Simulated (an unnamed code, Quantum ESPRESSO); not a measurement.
# 2H-VSSe, 1 layer: simulated STM images, part 5 of 5

Wanted: constant-height and constant-current maps of 2H-VSSe, 1 layer.

Quantum ESPRESSO 7.5; plane-wave DFT, LDA, GBRV ultrasoft pseudopotentials; geometry and cross-check by the unnamed code with PAW datasets.

So far. Step 2 (Geometry from the unnamed code): The relaxation lowers the energy by 85 meV an atom. Step 4 (Electrostatic potential): The vacuum slopes by 20 meV/Å, alike on both sides: the field of the images of an uncorrected polar slab, so these levels are no clean work functions.

### Step 12. SCF with pw.x, with input_dft = pbe96

Another try, with an input changed as a hurried user might.

Input file scf.bad.in:

```
&control
  prefix = 'scf.bad'
  outdir = './out'
  pseudo_dir = './pseudo'
  calculation = 'scf'
  tprnfor = .true.
/
&system
  ibrav = 0
  nat = 3
  ntyp = 3
  ecutwfc = 40
  ecutrho = 200
  occupations = 'smearing'
  smearing = 'gaussian'
  degauss = 0.01
  input_dft = 'pbe96'
  nspin = 2
  starting_magnetization(2) = 0.17
/
&electrons
  conv_thr = 1e-07
  mixing_beta = 0.4
  electron_maxstep = 75
  mixing_mode = 'local-TF'
/
ATOMIC_SPECIES
  Se  78.9710  se_lda_v1.uspp.F.UPF
  V   50.9415  v_lda_v1.4.uspp.F.UPF
  S   32.0600  s_lda_v1.4.uspp.F.UPF
CELL_PARAMETERS angstrom
  3.25000000000033 0.00000000000000 0.00000000000000
  -1.62500000000017 2.81458256229971 0.00000000000000
  0.00000000000000 0.00000000000000 19.36609278990000
ATOMIC_POSITIONS crystal
  Se  0.333333333333 0.666666666667 0.420216488717
  V   0.000000000000 -0.000000000000 0.506083780956
  S   0.333333333333 0.666666666667 0.579502939827
K_POINTS automatic
  12 12 1 0 0 0
```

On the command line:

```sh
OMP_NUM_THREADS=1 mpirun -n 4 pw.x -nk 4 -in scf.bad.in > scf.bad.out
```

The program printed:

```text
[banner, memory and clock lines left out]
Program PWSCF v.7.5 starts
[citation notice left out]

[...]
Message from routine setup:
[...]
bravais-lattice index     =            0
     lattice parameter (alat)  =       6.1416  a.u.
     unit-cell volume          =    1195.4625 (a.u.)^3
     number of atoms/cell      =            3
     number of atomic types    =            3
     number of electrons       =        25.00
     number of Kohn-Sham states=           17
     kinetic-energy cutoff     =      40.0000  Ry
     charge density cutoff     =     200.0000  Ry
     scf convergence threshold =      1.0E-07
     mixing beta               =       0.4000
     number of iterations used =            8  local-TF  mixing
     Exchange-correlation= PBE96
                           (   0   0   3   4   0   0   0)

[...]
PseudoPot. # 1 for Se read from file:
     ./pseudo/se_lda_v1.uspp.F.UPF
     Pseudo is Ultrasoft + core correction, Zval =  6.0
     Generated by new atomic code, or converted to UPF format
     Using radial grid of  877 points,  6 beta functions with:
                l(1) =   0
                l(2) =   0
                l(3) =   1
                l(4) =   1
                l(5) =   2
                l(6) =   2
     Q(r) pseudized with  8 coefficients,  rinner =    1.300   1.300   1.300
                                                       1.300   1.300

     PseudoPot. # 2 for V  read from file:
     ./pseudo/v_lda_v1.4.uspp.F.UPF
     Pseudo is Ultrasoft + core correction, Zval = 13.0
     Generated by new atomic code, or converted to UPF format
     Using radial grid of  853 points,  6 beta functions with:
                l(1) =   0
                l(2) =   0
                l(3) =   1
                l(4) =   1
                l(5) =   2
                l(6) =   2
     Q(r) pseudized with  8 coefficients,  rinner =    1.100   1.100   1.100
                                                       1.100   1.100

     PseudoPot. # 3 for S  read from file:
     ./pseudo/s_lda_v1.4.uspp.F.UPF
     Pseudo is Ultrasoft + core correction, Zval =  6.0
     Generated by new atomic code, or converted to UPF format
     Using radial grid of  907 points,  6 beta functions with:
                l(1) =   0
                l(2) =   0
                l(3) =   1
                l(4) =   1
                l(5) =   2
                l(6) =   2
     Q(r) pseudized with  8 coefficients,  rinner =    1.300   1.300   1.300
                                                       1.300   1.300

     atomic species   valence    mass     pseudopotential
     Se                6.00    78.97100     Se( 1.00)
     V                13.00    50.94150     V ( 1.00)
     S                 6.00    32.06000     S ( 1.00)

     Starting magnetic structure
     atomic species   magnetization
     Se              0.000
     V               0.170
     S               0.000

      6 Sym. Ops. (no inversion) found

[...]
number of k points=    19  Gaussian smearing, width (Ry)=  0.0100
[...]
Dense  grid:    57003 G-vectors     FFT dimensions: (  27,  27, 180)

     Smooth grid:    41031 G-vectors     FFT dimensions: (  25,  25, 150)

     Generating pointlists ...
     new r_m :   0.3182 (alat units)  1.9544 (a.u.) for type    1
     new r_m :   0.2988 (alat units)  1.8352 (a.u.) for type    2
     new r_m :   0.2988 (alat units)  1.8352 (a.u.) for type    3

     Initial potential from superposition of free atoms

     starting charge      24.9989, renormalised to      25.0000

     negative rho (up, down):  8.597E-04 6.204E-04
     Starting wfcs are   18 randomized atomic wfcs

     Self-consistent Calculation

     iteration #  1     ecut=    40.00 Ry     beta= 0.40
     Davidson diagonalization with overlap
     ethr =  1.00E-02,  avg # of iterations = 10.7

     negative rho (up, down):  4.575E-02 4.722E-02

     total energy              =    -153.88110823 Ry
     estimated scf accuracy    <      45.41956667 Ry

     total magnetization       =     0.02 Bohr mag/cell
     absolute magnetization    =     0.04 Bohr mag/cell

     iteration #  2     ecut=    40.00 Ry     beta= 0.40
[...]
negative rho (up, down):  3.770E-02 3.926E-02

[...]
total energy              =    -157.47768628 Ry
     estimated scf accuracy    <       2.33698473 Ry

     total magnetization       =     0.05 Bohr mag/cell
     absolute magnetization    =     0.05 Bohr mag/cell

     iteration #  3     ecut=    40.00 Ry     beta= 0.40
[...]
negative rho (up, down):  1.862E-02 1.865E-02

[...]
total energy              =    -157.12128555 Ry
     estimated scf accuracy    <       0.89453251 Ry

     total magnetization       =     0.02 Bohr mag/cell
     absolute magnetization    =     0.02 Bohr mag/cell

     iteration #  4     ecut=    40.00 Ry     beta= 0.40
[...]
negative rho (up, down):  1.879E-02 1.881E-02

[...]
total energy              =    -157.51830379 Ry
     estimated scf accuracy    <       1.23038078 Ry

     total magnetization       =    -0.00 Bohr mag/cell
     absolute magnetization    =     0.01 Bohr mag/cell

     iteration #  5     ecut=    40.00 Ry     beta= 0.40
[...]
negative rho (up, down):  1.673E-02 1.674E-02

[...]
total energy              =    -157.51793587 Ry
     estimated scf accuracy    <       1.35732200 Ry

     total magnetization       =    -0.00 Bohr mag/cell
     absolute magnetization    =     0.01 Bohr mag/cell

     iteration #  6     ecut=    40.00 Ry     beta= 0.40
[...]
negative rho (up, down):  2.310E-03 2.339E-03

[...]
total energy              =    -157.33506618 Ry
     estimated scf accuracy    <       1.38485125 Ry

     total magnetization       =    -0.00 Bohr mag/cell
     absolute magnetization    =     0.01 Bohr mag/cell

[...]
iteration # 44     ecut=    40.00 Ry     beta= 0.40
[...]
negative rho (up, down):  1.464E-03 1.464E-03

[...]
total energy              =    -157.28750323 Ry
     estimated scf accuracy    <       0.00001228 Ry

     total magnetization       =    -0.00 Bohr mag/cell
     absolute magnetization    =     0.00 Bohr mag/cell

     iteration # 45     ecut=    40.00 Ry     beta= 0.40
[...]
negative rho (up, down):  1.464E-03 1.464E-03

[...]
total energy              =    -157.28750232 Ry
     estimated scf accuracy    <       0.00000521 Ry

     total magnetization       =    -0.00 Bohr mag/cell
     absolute magnetization    =     0.00 Bohr mag/cell

     iteration # 46     ecut=    40.00 Ry     beta= 0.40
[...]
negative rho (up, down):  1.464E-03 1.464E-03

[...]
total energy              =    -157.28750249 Ry
     estimated scf accuracy    <       0.00000034 Ry

     total magnetization       =    -0.00 Bohr mag/cell
     absolute magnetization    =     0.00 Bohr mag/cell

     iteration # 47     ecut=    40.00 Ry     beta= 0.40
[...]
negative rho (up, down):  1.464E-03 1.464E-03

     Magnetic moment per site  (integrated on atomic sphere of radius R)
     atom   1 (R=0.318)  charge=  3.2062  magn= -0.0000
     atom   2 (R=0.299)  charge= 10.0787  magn= -0.0000
     atom   3 (R=0.299)  charge=  3.5631  magn= -0.0000

[...]
End of self-consistent calculation

 ------ SPIN UP ------------

          k = 0.0000 0.0000 0.0000 (  5161 PWs)   bands (ev):

   -53.8306 -28.4832 -28.4318 -28.4318  -7.2103  -5.5564   0.9394   4.6828
     5.1089   5.1089   6.8602   6.8678   6.8678   7.4236   7.6936   8.7411
     9.7999

          k = 0.0000 0.0962 0.0000 (  5097 PWs)   bands (ev):

   -53.8293 -28.4806 -28.4450 -28.4348  -7.0960  -5.4789   1.0577   4.5598
     4.8898   5.1538   6.5966   6.7087   6.9719   7.5102   7.8210   8.7636
     9.8389

[...]
the Fermi energy is     6.9883 ev

!    total energy              =    -157.28750246 Ry
     estimated scf accuracy    <       0.00000008 Ry
     smearing contrib. (-TS)   =      -0.00235892 Ry
     internal energy E=F+TS    =    -157.28514354 Ry

     The total energy is F=E-TS. E is the sum of the following terms:
     one-electron contribution =    -964.05229498 Ry
     hartree contribution      =     472.99262947 Ry
     xc contribution           =      -0.79648326 Ry
     ewald contribution        =     334.57100522 Ry

     total magnetization       =    -0.00 Bohr mag/cell
     absolute magnetization    =     0.00 Bohr mag/cell

     convergence has been achieved in  47 iterations

     negative rho (up, down):  1.464E-03 1.464E-03

     Forces acting on atoms (cartesian axes, Ry/au):

     atom    1 type  1   force =     0.00000000    0.00000000   -0.40376244
     atom    2 type  2   force =     0.00000000    0.00000000    0.00647465
     atom    3 type  3   force =     0.00000000    0.00000000    0.39728779

     Total force =     0.566484     Total SCF correction =     0.000654

[...]
```

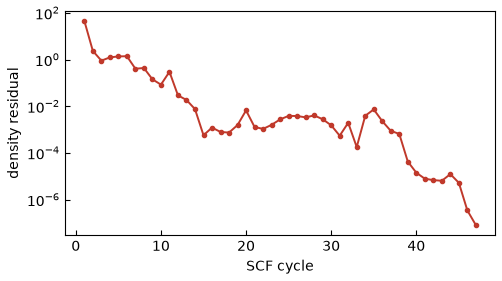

Residual by cycle in this run.

The SCF loop closed, but a setting was changed on purpose, so the numbers serve as a test and not as the result.

The fault put into the input: a functional name that isn't on the program's list (system.input_dft = "pbe96").

Beside the run it was changed from:

| quantity | this run | unchanged run | difference |
| --- | --- | --- | --- |
| free energy (eV) | -2140.005 | -2891.613 | 752 |
| SCF iterations | 47 | 16 |  |

The free energy moves by +2.5e+05 meV an atom.

The run ended in another spin state (0.0 against 0.6 μB), which enters every difference below and above.

### Step 13. Summary of results

```yaml
corrugation_minus_1_to_0_ev_current_set_at_2p5_a: 0.76 Å
corrugation_0_to_1_ev_current_set_at_2p5_a: 0.54 Å
corrugation_minus_0p3_to_0_ev_current_set_at_2p5_a: 0.87 Å
corrugation_0_to_2p2_ev_current_set_at_2p5_a: 0.42 Å
```

In words: The largest range of heights, 0.87 Å, belongs to the window -0.3 to 0 eV. For filled states (-1 to 0 eV) the brightest point lies 0.1 Å, in the plane, from a top S atom, and the map's contrast (largest over least) is 5.3. For empty states (0 to 1 eV) the brightest point lies 0.2 Å, in the plane, from a top S atom, and the map's contrast (largest over least) is 2.9. Corrugations from the two codes differ by at most 0.43 Å; the cause was not traced. The unnamed code ran under PBE. The images are Tersoff-Hamann maps for an s-wave tip at heights below those of a real microscope, with no tip-induced band bending.

[Logs are printed without paths, hosts, clocks, repeated set-up lines and the standing remarks that a program may print on its own settings, such as how far it seeks lower states.]

[Hosts, paths, dates, database ids (printed as entryN), source tags and the programs' standing remarks are cut or masked in the printed files.]

[Maps of the electrostatic potential energy from the unnamed code leave out the sawtooth potential of an applied field or a dipole correction, so their vacuum need not be flat; planar profiles and work functions include it.]
